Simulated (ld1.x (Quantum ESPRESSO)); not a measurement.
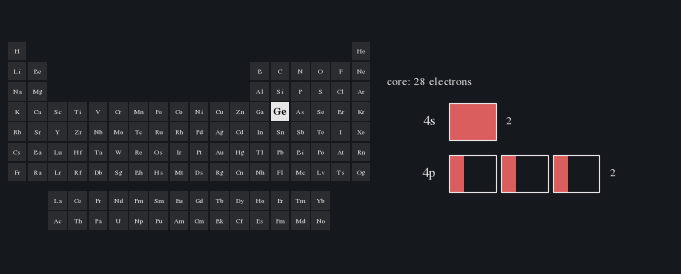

*Left, the place of germanium in the periodic table; right, the valence shells of the reference configuration: a box for each of the 2l + 1 orbitals, shaded by the share of the shell that is filled, with the electron count at the right.*

Pseudopotential generation for Ge

System: germanium (Ge, Z = 32), core [Ar] 3d10, reference valence 4s2 4p2, valence charge 4.
Method: ultrasoft potential, LDA (PZ), scalar-relativistic, made with ld1.x (Quantum ESPRESSO) 7.5.

### Input
```
 &input
   title='Ge', zed=32., rel=1, dft='PZ', iswitch=3,
   config='[Ar] 3d10 4s2 4p2',
   nld=2, rlderiv=2.45, eminld=-3.0, emaxld=5.0, deld=0.02
 /
 &inputp
   pseudotype=3, tm=.true., lloc=-1, rcloc=1.35,
   nlcc=.true., new_core_ps=.true.,
   file_pseudopw='Ge.UPF', file_wfcaegen='ae.wfc', file_wfcncgen='nc.wfc', file_beta='beta', file_chi='chi', file_wfcusgen='us.wfc'
 /
4
4S  1  0   2.00   0.00  1.20  1.40  0.0
4S  1  0   0.00   1.40  1.20  1.40  0.0
4P  2  1   2.00   0.00  2.05  2.25  0.0
4P  2  1   0.00   2.70  2.05  2.25  0.0
 &test
   configts(1)='4s2 4p2'
 /
```

Hardware: 1 CPU thread, shared host.

Run as:
```bash
ld1.x < Ge.in > Ge.out
```

### Output
```
     Program LD1 v.7.5
     --------------------------- All-electron run ----------------------------

     Ge
     scalar relativistic calculation

     atomic number is 32.00
     dft =PZ   lsd =0 sic =0 latt =0  beta=0.20 tr2=1.0E-14
     Exchange-correlation= PZ
                           (   1   1   0   0   0   0   0)
     mesh =1207 r(mesh) = 100.41023 a.u. xmin = -7.00 dx = 0.01250
     1 Ry =  13.60569312 eV, c = 137.03599908

     n l     nl                  e(Ry)          e(Ha)          e(eV)
     1 0     1S 1( 2.00)      -804.1611      -402.0806    -10941.1695
     2 0     2S 1( 2.00)      -100.6529       -50.3264     -1369.4521
     2 1     2P 1( 6.00)       -88.0558       -44.0279     -1198.0608
     3 0     3S 1( 2.00)       -12.3282        -6.1641      -167.7335
     3 1     3P 1( 6.00)        -8.4803        -4.2401      -115.3798
     3 2     3D 1(10.00)        -2.1721        -1.0861       -29.5534
     4 0     4S 1( 2.00)        -0.8783        -0.4391       -11.9492
     4 1     4P 1( 2.00)        -0.2978        -0.1489        -4.0524

     final scf error:  4.7E-15 reached in  30 iterations

     Etot =   -4191.792465 Ry,   -2095.896232 Ha,  -57032.241908 eV

     Ekin =    4266.124265 Ry,    2133.062132 Ha,   58043.577571 eV
     Encl =  -10108.779457 Ry,   -5054.389729 Ha, -137536.951145 eV
     Eh   =    1803.889143 Ry,     901.944572 Ha,   24543.162109 eV
     Exc  =    -153.026415 Ry,     -76.513207 Ha,   -2082.030442 eV

     normalization and overlap integrals

     s(1S/1S) =  1.000000  <r> =   0.0471  <r2> =    0.0030  r(max) =   0.0309
     s(2S/2S) =  1.000000  <r> =   0.2104  <r2> =    0.0522  r(max) =   0.1754
     s(2P/2P) =  1.000000  <r> =   0.1839  <r2> =    0.0414  r(max) =   0.1418
     s(3S/3S) =  1.000000  <r> =   0.6254  <r2> =    0.4515  r(max) =   0.5402
     s(3P/3P) =  1.000000  <r> =   0.6478  <r2> =    0.4946  r(max) =   0.5402
     s(3D/3D) =  1.000000  <r> =   0.7371  <r2> =    0.6985  r(max) =   0.5012
     s(4S/4S) =  1.000000  <r> =   2.1065  <r2> =    5.1396  r(max) =   1.7277
     s(4P/4P) =  1.000000  <r> =   2.8791  <r2> =    9.9061  r(max) =   2.1908

     ------------------------ End of All-electron run ------------------------

     --------------------- Generating US pseudopotential ---------------------

      Generating local potential from pseudized AE potential:
      Matching radius rcloc =   1.3500

      Local pseudo, rcloc= 1.362 Estimated cut-off energy=    13.23 Ry

      Computing core charge for nlcc:

       r > 1.38 : true rho core
      Core charge pseudized with two Bessel functions
      Integrated core pseudo-charge :   8.90

      Wfc   4S  rcut= 1.202  Using Troullier-Martins method
      Wfc-us  4S rcutus= 1.397  Estimated cut-off energy=    61.36 Ry

      Wfc   4S  rcut= 1.202  Using Troullier-Martins method
      Wfc-us  4S rcutus= 1.397  Estimated cut-off energy=    23.57 Ry

      Wfc   4P  rcut= 2.032  Using Troullier-Martins method
      Wfc-us  4P rcutus= 2.246  Estimated cut-off energy=    14.88 Ry

      Wfc   4P  rcut= 2.032  Using Troullier-Martins method
      Wfc-us  4P rcutus= 2.246  Estimated cut-off energy=    26.08 Ry

       Warning: n=1, l=0 expected 0 nodes, found 1
       Setting wfc to zero for this iteration
       (This warning will only be printed once per wavefunction)

       Zero norm: self consistency problem; state:  1 (l=  0, j=0.0)

     ------------------- End of pseudopotential generation -------------------

     --------------------------- All-electron run ----------------------------

     Ge
     scalar relativistic calculation

     atomic number is 32.00
     dft =PZ   lsd =0 sic =0 latt =0  beta=0.20 tr2=1.0E-14
     Exchange-correlation= PZ
                           (   1   1   0   0   0   0   0)
     mesh =1207 r(mesh) = 100.41023 a.u. xmin = -7.00 dx = 0.01250
     1 Ry =  13.60569312 eV, c = 137.03599908

     n l     nl                  e(Ry)          e(Ha)          e(eV)
     1 0     1S 1( 2.00)      -804.1611      -402.0806    -10941.1695
     2 0     2S 1( 2.00)      -100.6529       -50.3264     -1369.4521
     2 1     2P 1( 6.00)       -88.0558       -44.0279     -1198.0608
     3 0     3S 1( 2.00)       -12.3282        -6.1641      -167.7335
     3 1     3P 1( 6.00)        -8.4803        -4.2401      -115.3798
     3 2     3D 1(10.00)        -2.1721        -1.0861       -29.5534
     4 0     4S 1( 2.00)        -0.8783        -0.4391       -11.9492
     4 1     4P 1( 2.00)        -0.2978        -0.1489        -4.0524

     final scf error:  4.7E-15 reached in  30 iterations

     Etot =   -4191.792465 Ry,   -2095.896232 Ha,  -57032.241908 eV

     Ekin =    4266.124265 Ry,    2133.062132 Ha,   58043.577571 eV
     Encl =  -10108.779457 Ry,   -5054.389729 Ha, -137536.951145 eV
     Eh   =    1803.889143 Ry,     901.944572 Ha,   24543.162109 eV
     Exc  =    -153.026415 Ry,     -76.513207 Ha,   -2082.030442 eV

     normalization and overlap integrals

     s(1S/1S) =  1.000000  <r> =   0.0471  <r2> =    0.0030  r(max) =   0.0309
     s(2S/2S) =  1.000000  <r> =   0.2104  <r2> =    0.0522  r(max) =   0.1754
     s(2P/2P) =  1.000000  <r> =   0.1839  <r2> =    0.0414  r(max) =   0.1418
     s(3S/3S) =  1.000000  <r> =   0.6254  <r2> =    0.4515  r(max) =   0.5402
     s(3P/3P) =  1.000000  <r> =   0.6478  <r2> =    0.4946  r(max) =   0.5402
     s(3D/3D) =  1.000000  <r> =   0.7371  <r2> =    0.6985  r(max) =   0.5012
     s(4S/4S) =  1.000000  <r> =   2.1065  <r2> =    5.1396  r(max) =   1.7277
     s(4P/4P) =  1.000000  <r> =   2.8791  <r2> =    9.9061  r(max) =   2.1908

     ------------------------ End of All-electron run ------------------------

     Computing logarithmic derivative in   2.43643
       Zero norm: self consistency problem; state:  1 (l=  0, j=0.0)
       Zero norm: self consistency problem; state:  1 (l=  0, j=0.0)
       Zero norm: self consistency problem; state:  1 (l=  0, j=0.0)

       Warning: n=2, l=1 expected 0 nodes, found 1
       Setting wfc to zero for this iteration
       (This warning will only be printed once per wavefunction)

       Zero norm: self consistency problem; state:  2 (l=  1, j=0.0)
       Zero norm: self consistency problem; state:  1 (l=  0, j=0.0)
       Zero norm: self consistency problem; state:  1 (l=  0, j=0.0)
       Zero norm: self consistency problem; state:  1 (l=  0, j=0.0)
       Zero norm: self consistency problem; state:  1 (l=  0, j=0.0)
       Zero norm: self consistency problem; state:  2 (l=  1, j=0.0)
       Zero norm: self consistency problem; state:  1 (l=  0, j=0.0)
       Zero norm: self consistency problem; state:  2 (l=  1, j=0.0)
       Zero norm: self consistency problem; state:  1 (l=  0, j=0.0)

 %%%%%%%%%%%%%%%%%%%%%%%%%%%%%%%%%%%%%%%%%%%%%%%%%%%%%%%%%%%%%%%%%%%%%%%%%%%%%%
     Error in routine chargeps (1):
     negative rho
 %%%%%%%%%%%%%%%%%%%%%%%%%%%%%%%%%%%%%%%%%%%%%%%%%%%%%%%%%%%%%%%%%%%%%%%%%%%%%%

     stopping ...
```

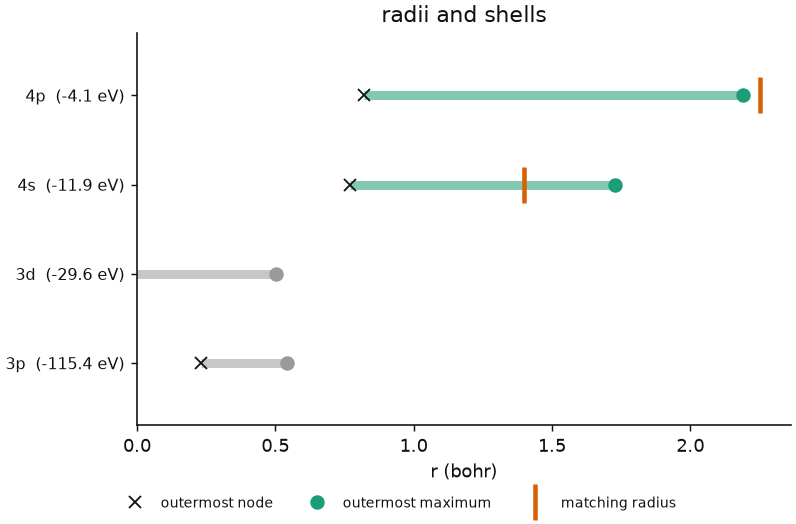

*Outer shells of the all-electron reference atom: each bar runs from the outermost node (or the nucleus) to the outermost maximum of u(r); the tick is the radius chosen for the pseudo-wave. Shells without a tick have no pseudo-wave of their own. Levels, nodes and maxima are from ld1.x, scalar-relativistic.*

- Radii against the shells: 4s: 1.40 bohr, between node and maximum; 4p: 2.25 bohr, outside the maximum.

### Outcome

```tsv
quantity	value
outcome	ended with an error
```

### Diagnosis

The generator stopped with the message “chargeps: negative rho”. In words: the spherical valence density built from the smooth waves and the augmentation charge turned negative at some radius.

Timing: the calculation behind this lasted 0.45 s of wall time on one thread (processor not recorded).
